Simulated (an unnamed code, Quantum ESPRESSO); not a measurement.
# blue phosphorene, 1 layer in an electric field, part 4 of 5

Aim: how blue phosphorene, 1 layer screens a field along its normal, and what the field does to its bands.

Quantum ESPRESSO 7.5; plane-wave DFT, PBE, GBRV ultrasoft pseudopotentials; geometry and cross-check by the unnamed code with PAW datasets.

So far. Step 6 (Ground state: field 0.1 V/Å): The dipole goes from -0.0000 to 0.0193 e Å, 0.1928 e Å per V/Å. Step 7 (Electrostatic potential): The slope in the vacuum is 0.100 eV/Å for an applied 0.10 V/Å, as it should be.

## Step 8: SCF with pw.x: field 0.2 V/Å

f2.in reads:

```
&control
  prefix = 'f2'
  outdir = './out'
  pseudo_dir = './pseudo'
  calculation = 'scf'
  tprnfor = .true.
  tefield = .true.
  dipfield = .true.
/
&system
  ibrav = 0
  nat = 2
  ntyp = 1
  ecutwfc = 40
  ecutrho = 200
  occupations = 'smearing'
  smearing = 'fd'
  degauss = 0.004
  edir = 3
  emaxpos = 0.97
  eopreg = 0.04
  eamp = 0.00388938
/
&electrons
  conv_thr = 1e-09
  mixing_beta = 0.4
  electron_maxstep = 120
  mixing_mode = 'plain'
  startingpot = 'file'
/
ATOMIC_SPECIES
  P   30.9738  p_pbe_v1.5.uspp.F.UPF
CELL_PARAMETERS angstrom
  3.27955982395267 0.00000000000000 -0.00000000000000
  -1.63977991197633 2.84018212077383 0.00000000000000
  -0.00000000000000 0.00000000000000 18.24000000000000
ATOMIC_POSITIONS crystal
  P   0.666666666667 0.333333333333 0.465956067227
  P   0.333333333333 0.666666666667 0.534043932773
K_POINTS automatic
  12 12 1 0 0 0
```

Launch:

```sh
> cp -r out/f0.save out/f2.save
> OMP_NUM_THREADS=1 mpirun -n 2 pw.x -nk 2 -in f2.in > f2.out
```

Log:

```text
[banner, memory and clock lines left out]
Program PWSCF v.7.5 starts
[...]
number of electrons       =        10.00
     number of Kohn-Sham states=            9
     kinetic-energy cutoff     =      40.0000  Ry
     charge density cutoff     =     200.0000  Ry
[...]
number of k points=    74  Fermi-Dirac smearing, width (Ry)=  0.0040
[...]
Dense  grid:    54611 G-vectors     FFT dimensions: (  27,  27, 160)
[...]
The initial density is read from file :
[...]
negative rho (up, down):  1.737E-04 0.000E+00
[...]
Starting wfcs are    8 randomized atomic wfcs +    1 random wfcs
[...]
negative rho (up, down):  1.720E-04 0.000E+00
[...]
estimated scf accuracy    <       0.01008529 Ry
[...]
negative rho (up, down):  1.723E-04 0.000E+00
[...]
estimated scf accuracy    <       0.03426899 Ry
[...]
negative rho (up, down):  1.714E-04 0.000E+00
[...]
estimated scf accuracy    <       0.00003180 Ry
[...]
negative rho (up, down):  1.720E-04 0.000E+00
[...]
estimated scf accuracy    <       0.00001741 Ry
[...]
negative rho (up, down):  1.730E-04 0.000E+00
[...]
estimated scf accuracy    <       0.00000023 Ry
[...]
negative rho (up, down):  1.731E-04 0.000E+00
[...]
estimated scf accuracy    <          2.4E-09 Ry
[...]
negative rho (up, down):  1.732E-04 0.000E+00
[...]
estimated scf accuracy    <          1.3E-09 Ry
[...]
negative rho (up, down):  1.732E-04 0.000E+00
[...]
Computed dipole along edir(3) :
        Dipole                0.0729 Ry au,          0.1853 Debye
        Dipole field          0.0008 Ry au,
        E field amplitude [Ha a.u.]:  3.8894E-03
        Potential amp.        0.2045 Ry
        Total length         33.0899 bohr
[...]
the Fermi energy is    -2.3797 ev
!    total energy              =     -31.03265613 Ry
     estimated scf accuracy    <          2.4E-11 Ry
     smearing contrib. (-TS)   =      -0.00000000 Ry
     internal energy E=F+TS    =     -31.03265613 Ry
[...]
one-electron contribution =    -146.37029619 Ry
     hartree contribution      =      74.60647773 Ry
     xc contribution           =     -11.76491230 Ry
     ewald contribution        =      52.49658346 Ry
     electric field correction =      -0.00050883 Ry
     convergence has been achieved in   8 iterations
     negative rho (up, down):  1.732E-04 0.000E+00
[...]
Total force =     0.000575     Total SCF correction =     0.000007
[...]
```

This step gave:

| Item | Value |
| --- | --- |
| free energy | -422.2208 eV |
| Fermi energy | -2.380 eV |
| dipole along the normal | 0.03858 e·Å |
| valence top, on the run's zero | -3.366 eV |
| conduction bottom, on the run's zero | -1.426 eV |

The dipole goes from -0.0000 to 0.0386 e Å, 0.1929 e Å per V/Å.

## Step 9: Electrostatic potential

f2.pot.in reads:

```
&inputpp
  prefix = 'f2'
  outdir = './out'
  filplot = 'f2.pot.dat'
  plot_num = 11
/
```

Launch:

```sh
> OMP_NUM_THREADS=1 mpirun -n 2 pp.x -in f2.pot.in > f2.pot.out
```

Numbers from this step:

* slope of the potential above: 0.2000 eV/Å
* upper vacuum line continued to the top atoms, over the valence top: 5.925 eV
* slope of the potential below: 0.1999 eV/Å
* lower vacuum line continued to the bottom atoms, over the valence top: 6.425 eV

The slope in the vacuum is 0.200 eV/Å for an applied 0.20 V/Å, as it should be.

## Step 10: Bands along a path: field 0.2 V/Å

f2.bands.in reads:

```
&control
  prefix = 'f2.bands'
  outdir = './out'
  pseudo_dir = './pseudo'
  calculation = 'bands'
  tefield = .true.
  dipfield = .true.
/
&system
  ibrav = 0
  nat = 2
  ntyp = 1
  ecutwfc = 40
  ecutrho = 200
  occupations = 'smearing'
  smearing = 'fd'
  degauss = 0.004
  edir = 3
  emaxpos = 0.97
  eopreg = 0.04
  eamp = 0.00388938
  nbnd = 11
/
&electrons
  conv_thr = 1e-07
  mixing_beta = 0.4
  electron_maxstep = 120
  mixing_mode = 'local-TF'
/
ATOMIC_SPECIES
  P   30.9738  p_pbe_v1.5.uspp.F.UPF
CELL_PARAMETERS angstrom
  3.27955982395267 0.00000000000000 -0.00000000000000
  -1.63977991197633 2.84018212077383 0.00000000000000
  -0.00000000000000 0.00000000000000 18.24000000000000
ATOMIC_POSITIONS crystal
  P   0.666666666667 0.333333333333 0.465956067227
  P   0.333333333333 0.666666666667 0.534043932773
K_POINTS crystal_b
4
  0.0000000000 0.0000000000 0.0000000000 14
  0.5000000000 0.0000000000 0.0000000000 14
  0.3333333333 0.3333333333 0.0000000000 14
  0.0000000000 0.0000000000 0.0000000000 1
```

Launch:

```sh
> cp -r out/f2.save out/f2.bands.save
> cp out/f2.xml out/f2.bands.xml
> OMP_NUM_THREADS=1 mpirun -n 2 pw.x -nk 2 -in f2.bands.in > f2.bands.out
```

Log:

```text
[banner, memory and clock lines left out]
Program PWSCF v.7.5 starts
[citation notice left out]

[...]
bravais-lattice index     =            0
     lattice parameter (alat)  =       6.1975  a.u.
     unit-cell volume          =    1146.5241 (a.u.)^3
     number of atoms/cell      =            2
     number of atomic types    =            1
     number of electrons       =        10.00
     number of Kohn-Sham states=           11
     kinetic-energy cutoff     =      40.0000  Ry
     charge density cutoff     =     200.0000  Ry
     Exchange-correlation=  SLA  PW   PBX  PBC
                           (   1   4   3   4   0   0   0)

[...]
PseudoPot. # 1 for P  read from file:
     ./pseudo/p_pbe_v1.5.uspp.F.UPF
     Pseudo is Ultrasoft + core correction, Zval =  5.0
     Generated by new atomic code, or converted to UPF format
     Using radial grid of  903 points,  6 beta functions with:
                l(1) =   0
                l(2) =   0
                l(3) =   1
                l(4) =   1
                l(5) =   2
                l(6) =   2
     Q(r) pseudized with  8 coefficients,  rinner =    1.300   1.300   1.300
                                                       1.300   1.300

     atomic species   valence    mass     pseudopotential
     P                 5.00    30.97380     P ( 1.00)

     No symmetry found

[...]
number of k points=    43  Fermi-Dirac smearing, width (Ry)=  0.0040
[...]
Dense  grid:    54611 G-vectors     FFT dimensions: (  27,  27, 160)

     Smooth grid:    39175 G-vectors     FFT dimensions: (  25,  25, 144)

     The potential is recalculated from file :
     ./out/f2.bands.save/charge-density

     negative rho (up, down):  1.732E-04 0.000E+00

     Adding external electric field

     Computed dipole along edir(3) :
        Dipole                0.0729 Ry au,          0.1853 Debye
        Dipole field          0.0008 Ry au,

        E field amplitude [Ha a.u.]:  3.8894E-03
        Potential amp.        0.2045 Ry
        Total length         33.0899 bohr

     Starting wfcs are    8 randomized atomic wfcs +    3 random wfcs

     Band Structure Calculation
     Davidson diagonalization with overlap

     ethr =  1.00E-09,  avg # of iterations = 67.7

     End of band structure calculation

          k = 0.0000 0.0000 0.0000 (  4917 PWs)   bands (ev):

   -17.4746  -9.7595  -3.7655  -3.4845  -3.4845   0.4108   0.5434   0.5434
     1.6711   2.3552   3.0874

          k = 0.0357 0.0206 0.0000 (  4925 PWs)   bands (ev):

   -17.4540  -9.7454  -3.7532  -3.6771  -3.5340   0.4553   0.6067   0.6275
     1.6962   2.3795   3.1055

[...]
```

Numbers from this step:

| Quantity | Value |
| --- | --- |
| conduction bottom, on the run's zero | -1.434 eV |
| gap by band count | 1.931 eV |

Band numbers count within the set of bands kept for display. Electronic bands along the path, in eV, zero at the highest filled level of the SCF mesh; v1 is the highest filled band, c1 the lowest empty one:

| point | v4 | v3 | v2 | v1 | c1 | c2 | c3 | c4 |
| --- | --- | --- | --- | --- | --- | --- | --- | --- |
| Γ | -6.39 | -0.40 | -0.12 | -0.12 | 3.78 | 3.91 | 3.91 | 5.04 |
| M | -8.95 | -3.12 | -2.27 | -1.35 | 2.01 | 3.55 | 5.34 | 6.44 |
| K | -9.63 | -5.33 | -1.73 | -1.71 | 2.19 | 5.53 | 5.55 | 8.29 |
| Γ | -6.39 | -0.40 | -0.12 | -0.12 | 3.78 | 3.91 | 3.91 | 5.04 |

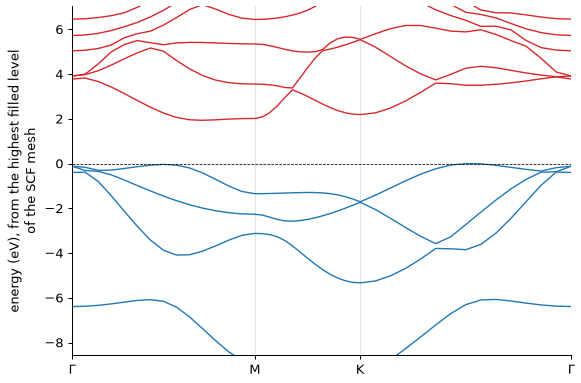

Electronic bands along the path; lines of filled and empty bands in two colours.

Upper empty bands that drop with the field can be states of the vacuum, held by the sawtooth; they depend on the cell's width.

Along this path the valence top lies between K and Γ and the conduction bottom between Γ and M.

## Step 11: Ground state: field 0.4 V/Å

f3.in, as its differences from the input of step 8:

```diff
@@ -1,3 +1,3 @@
 &control
-  prefix = 'f2'
+  prefix = 'f3'
   outdir = './out'
@@ -21,3 +21,3 @@
   eopreg = 0.04
-  eamp = 0.00388938
+  eamp = 0.00777876
 /
```

Launch:

```sh
> cp -r out/f0.save out/f3.save
> OMP_NUM_THREADS=1 mpirun -n 2 pw.x -nk 2 -in f3.in > f3.out
```

Log:

```text
[banner, memory and clock lines left out]
Program PWSCF v.7.5 starts
[...]
number of electrons       =        10.00
     number of Kohn-Sham states=            9
     kinetic-energy cutoff     =      40.0000  Ry
     charge density cutoff     =     200.0000  Ry
[...]
number of k points=    74  Fermi-Dirac smearing, width (Ry)=  0.0040
[...]
Dense  grid:    54611 G-vectors     FFT dimensions: (  27,  27, 160)
[...]
The initial density is read from file :
[...]
negative rho (up, down):  1.737E-04 0.000E+00
[...]
Starting wfcs are    8 randomized atomic wfcs +    1 random wfcs
[...]
negative rho (up, down):  1.675E-04 0.000E+00
[...]
estimated scf accuracy    <       0.04059328 Ry
[...]
negative rho (up, down):  1.682E-04 0.000E+00
[...]
estimated scf accuracy    <       0.13743194 Ry
[...]
negative rho (up, down):  1.669E-04 0.000E+00
[...]
estimated scf accuracy    <       0.00017609 Ry
[...]
negative rho (up, down):  1.686E-04 0.000E+00
[...]
estimated scf accuracy    <       0.00007958 Ry
[...]
negative rho (up, down):  1.710E-04 0.000E+00
[...]
estimated scf accuracy    <       0.00000155 Ry
[...]
negative rho (up, down):  1.713E-04 0.000E+00
[...]
estimated scf accuracy    <       0.00000006 Ry
[...]
negative rho (up, down):  1.715E-04 0.000E+00
[...]
estimated scf accuracy    <       0.00000001 Ry
[...]
negative rho (up, down):  1.714E-04 0.000E+00
[...]
estimated scf accuracy    <          7.4E-09 Ry
[...]
negative rho (up, down):  1.714E-04 0.000E+00
[...]
Computed dipole along edir(3) :
        Dipole                0.1460 Ry au,          0.3710 Debye
        Dipole field          0.0016 Ry au,
        E field amplitude [Ha a.u.]:  7.7788E-03
        Potential amp.        0.4089 Ry
        Total length         33.0899 bohr
[...]
the Fermi energy is    -2.3573 ev
!    total energy              =     -31.03350735 Ry
     estimated scf accuracy    <          3.5E-10 Ry
     smearing contrib. (-TS)   =      -0.00000000 Ry
     internal energy E=F+TS    =     -31.03350735 Ry
[...]
one-electron contribution =    -146.36508455 Ry
     hartree contribution      =      74.60162576 Ry
     xc contribution           =     -11.76459460 Ry
     ewald contribution        =      52.49658346 Ry
     electric field correction =      -0.00203744 Ry
     convergence has been achieved in   9 iterations
     negative rho (up, down):  1.714E-04 0.000E+00
[...]
Total force =     0.000449     Total SCF correction =     0.000033
[...]
```

Read from the output:

* free energy: -422.2324 eV
* Fermi energy: -2.357 eV
* dipole along the normal: 0.07724 e·Å
* valence top, on the run's zero: -3.344 eV
* conduction bottom, on the run's zero: -1.404 eV
* gap by band count: 1.940 eV

The dipole goes from -0.0000 to 0.0772 e Å, 0.1931 e Å per V/Å.

## Step 12: Electrostatic potential

f3.pot.in reads:

```
&inputpp
  prefix = 'f3'
  outdir = './out'
  filplot = 'f3.pot.dat'
  plot_num = 11
/
```

Launch:

```sh
> OMP_NUM_THREADS=1 mpirun -n 2 pp.x -in f3.pot.in > f3.pot.out
```

Numbers from this step:

| Item | Value |
| --- | --- |
| slope of the potential above | 0.4000 eV/Å |
| upper vacuum line continued to the top atoms, over the valence top | 5.683 eV |
| slope of the potential below | 0.3999 eV/Å |
| lower vacuum line continued to the bottom atoms, over the valence top | 6.686 eV |

The slope in the vacuum is 0.400 eV/Å for an applied 0.40 V/Å, as it should be.

Each curve counts from the valence top of its own run.

The potential energy (potential at 0 V/Å) oscillates, so the rows of the table below give means over windows of 2 Å about each position, cut where the curve ends. Its maxima inside the range that stand out by 2 % of the span (Å: eV): 9.1: -8.37. Its minima: 8.6: -13.0, 9.7: -13.0.

The runs together. Potential energy against z; means over each step:

| z (Å) | potential at 0 V/Å (eV) | potential at 0.1 V/Å (eV) | potential at 0.2 V/Å (eV) | potential at 0.4 V/Å (eV) |
| --- | --- | --- | --- | --- |
| 0 | 6.17 | 5.53 | 4.90 | 3.63 |
| 2 | 6.17 | 5.65 | 5.13 | 4.09 |
| 4 | 6.17 | 5.85 | 5.53 | 4.89 |
| 6 | 6.05 | 5.92 | 5.79 | 5.54 |
| 8 | -4.01 | -4.02 | -4.03 | -4.05 |
| 10 | -5.67 | -5.66 | -5.66 | -5.64 |
| 12 | 5.93 | 6.04 | 6.15 | 6.38 |
| 14 | 6.17 | 6.47 | 6.78 | 7.39 |
| 16 | 6.17 | 6.67 | 7.18 | 8.19 |
| 18 | 6.17 | 6.66 | 7.15 | 8.14 |

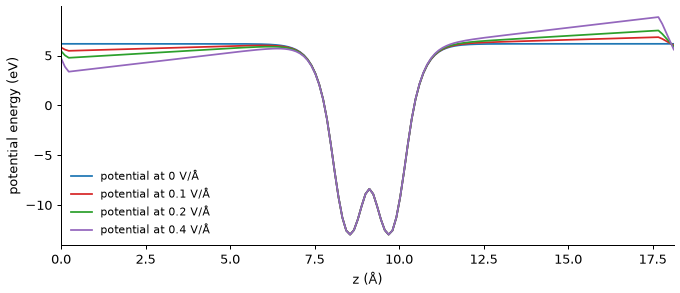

Potential energy against z.

## Step 13: Band structure: field 0.4 V/Å

f3.bands.in, as its differences from the input of step 10:

```diff
@@ -1,3 +1,3 @@
 &control
-  prefix = 'f2.bands'
+  prefix = 'f3.bands'
   outdir = './out'
@@ -20,3 +20,3 @@
   eopreg = 0.04
-  eamp = 0.00388938
+  eamp = 0.00777876
   nbnd = 11
```

Launch:

```sh
> cp -r out/f3.save out/f3.bands.save
> cp out/f3.xml out/f3.bands.xml
> OMP_NUM_THREADS=1 mpirun -n 2 pw.x -nk 2 -in f3.bands.in > f3.bands.out
```

Log:

```text
[banner, memory and clock lines left out]
Program PWSCF v.7.5 starts
[citation notice left out]

[...]
bravais-lattice index     =            0
     lattice parameter (alat)  =       6.1975  a.u.
     unit-cell volume          =    1146.5241 (a.u.)^3
     number of atoms/cell      =            2
     number of atomic types    =            1
     number of electrons       =        10.00
     number of Kohn-Sham states=           11
     kinetic-energy cutoff     =      40.0000  Ry
     charge density cutoff     =     200.0000  Ry
     Exchange-correlation=  SLA  PW   PBX  PBC
                           (   1   4   3   4   0   0   0)

[...]
PseudoPot. # 1 for P  read from file:
     ./pseudo/p_pbe_v1.5.uspp.F.UPF
     Pseudo is Ultrasoft + core correction, Zval =  5.0
     Generated by new atomic code, or converted to UPF format
     Using radial grid of  903 points,  6 beta functions with:
                l(1) =   0
                l(2) =   0
                l(3) =   1
                l(4) =   1
                l(5) =   2
                l(6) =   2
     Q(r) pseudized with  8 coefficients,  rinner =    1.300   1.300   1.300
                                                       1.300   1.300

     atomic species   valence    mass     pseudopotential
     P                 5.00    30.97380     P ( 1.00)

     No symmetry found

[...]
number of k points=    43  Fermi-Dirac smearing, width (Ry)=  0.0040
[...]
Dense  grid:    54611 G-vectors     FFT dimensions: (  27,  27, 160)

     Smooth grid:    39175 G-vectors     FFT dimensions: (  25,  25, 144)

     The potential is recalculated from file :
     ./out/f3.bands.save/charge-density

     negative rho (up, down):  1.714E-04 0.000E+00

     Adding external electric field

     Computed dipole along edir(3) :
        Dipole                0.1460 Ry au,          0.3710 Debye
        Dipole field          0.0016 Ry au,

        E field amplitude [Ha a.u.]:  7.7788E-03
        Potential amp.        0.4089 Ry
        Total length         33.0899 bohr

     Starting wfcs are    8 randomized atomic wfcs +    3 random wfcs

     Band Structure Calculation
     Davidson diagonalization with overlap

     ethr =  1.00E-09,  avg # of iterations = 69.0

     End of band structure calculation

          k = 0.0000 0.0000 0.0000 (  4917 PWs)   bands (ev):

   -17.4531  -9.7378  -3.7451  -3.4630  -3.4630   0.4268   0.5650   0.5650
     1.0200   2.0096   3.1620

          k = 0.0357 0.0206 0.0000 (  4925 PWs)   bands (ev):

   -17.4325  -9.7237  -3.7331  -3.6554  -3.5125   0.4746   0.6283   0.6426
     1.0477   2.0341   3.1817

[...]
```

Read from the output:

| Item | Value |
| --- | --- |
| conduction bottom, on the run's zero | -1.413 eV |
| gap by band count | 1.931 eV |

Band numbers count within the set of bands kept for display. Electronic bands along the path, in eV, zero at the highest filled level of the SCF mesh; v1 is the highest filled band, c1 the lowest empty one:

| point | v4 | v3 | v2 | v1 | c1 | c2 | c3 | c4 |
| --- | --- | --- | --- | --- | --- | --- | --- | --- |
| Γ | -6.39 | -0.40 | -0.12 | -0.12 | 3.77 | 3.91 | 3.91 | 4.36 |
| M | -8.95 | -3.12 | -2.27 | -1.35 | 2.01 | 3.55 | 5.34 | 6.43 |
| K | -9.63 | -5.33 | -1.74 | -1.70 | 2.19 | 5.52 | 5.56 | 8.28 |
| Γ | -6.39 | -0.40 | -0.12 | -0.12 | 3.77 | 3.91 | 3.91 | 4.36 |

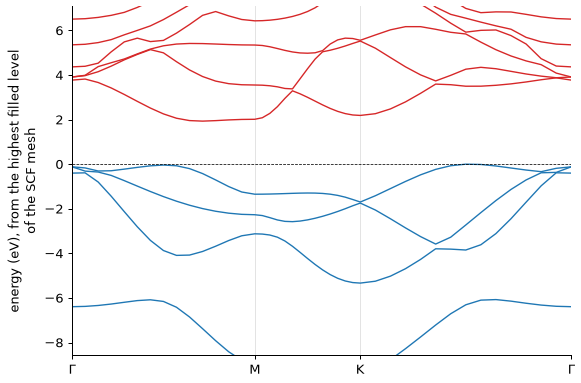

Electronic bands along the path; lines of filled and empty bands in two colours.

Upper empty bands that drop with the field can be states of the vacuum, held by the sawtooth; they depend on the cell's width.

Along this path the valence top lies between K and Γ and the conduction bottom between Γ and M.

## Step 14: Valence density

plot_num = 0 writes the valence density.

f0.rho.in reads:

```
&inputpp
  prefix = 'f0'
  outdir = './out'
  filplot = 'f0.rho.dat'
  plot_num = 0
/
```

Launch:

```sh
> OMP_NUM_THREADS=1 mpirun -n 2 pp.x -in f0.rho.in > f0.rho.out
```

Log:

```text
[banner, memory and clock lines left out]
Program POST-PROC v.7.5 starts

          URL

     ./out/f0.save/

     IMPORTANT: XC functional enforced from input :
     Exchange-correlation= PBE
                           (   1   4   3   4   0   0   0)
     Any further DFT definition will be discarded
     Please, verify this is what you really want

     negative rho (up, down):  1.737E-04 0.000E+00

     Adding external electric field

     Computed dipole along edir(3) :
        Dipole               -0.0000 Ry au,         -0.0000 Debye
        Dipole field         -0.0000 Ry au,

        Potential amp.        0.0000 Ry
        Total length         33.0899 bohr

     Calling punch_plot, plot_num =   0
     Writing data to file  f0.rho.dat
     Message from routine chdens:
     namelist plot not found or invalid, exiting
```

Numbers from this step:

| Property | Result |
| --- | --- |
| electrons by integration | 10.000 e |

Mean over planes. Table of valence density, planar mean by z:

| z (Å) | valence density, planar mean (e/Å³) |
| --- | --- |
| 4 | 6.5e-6 |
| 5 | 1.1e-4 |
| 6 | 0.00175 |
| 7 | 0.0306 |
| 8 | 0.258 |
| 9 | 0.449 |
| 10 | 0.286 |
| 11 | 0.0596 |
| 12 | 0.00345 |
| 13 | 2.1e-4 |
| 14 | 1.3e-5 |

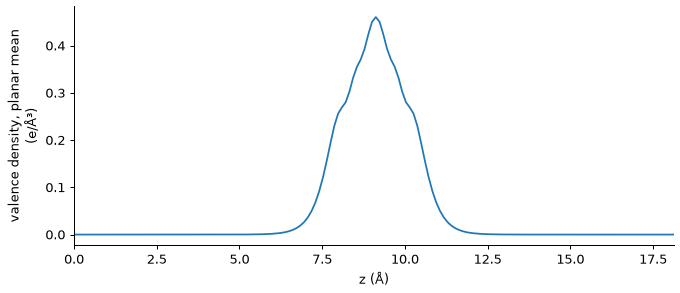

Valence density, planar mean, plotted against z.

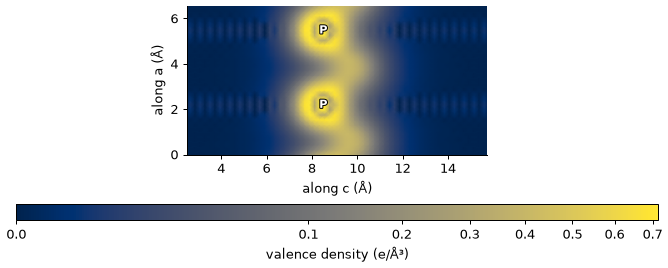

Valence density in the ca plane at fractional y = 0.333, with atoms of P within 0.2 Å of it. It is the smooth field of the valence electrons, not physical close to the nuclei. The colour scale is stretched toward low values. The far vacuum is left out of the map.

The density integrates to 10.000 electrons, as the 10 of the input ask.

## Step 15: Density by pp.x

f2.rho.in reads:

```
&inputpp
  prefix = 'f2'
  outdir = './out'
  filplot = 'f2.rho.dat'
  plot_num = 0
/
```

Launch:

```sh
> OMP_NUM_THREADS=1 mpirun -n 2 pp.x -in f2.rho.in > f2.rho.out
```

(Part 4 of 5 ends here.)

[Logs are printed without paths, hosts, clocks, repeated set-up lines and the standing remarks that a program may print on its own settings, such as how far it seeks lower states.]

[Hosts, paths, dates, database ids (printed as entryN), source tags and the programs' standing remarks are cut or masked in the printed files.]

[Maps of the electrostatic potential energy from the unnamed code leave out the sawtooth potential of an applied field or a dipole correction, so their vacuum need not be flat; planar profiles and work functions include it.]
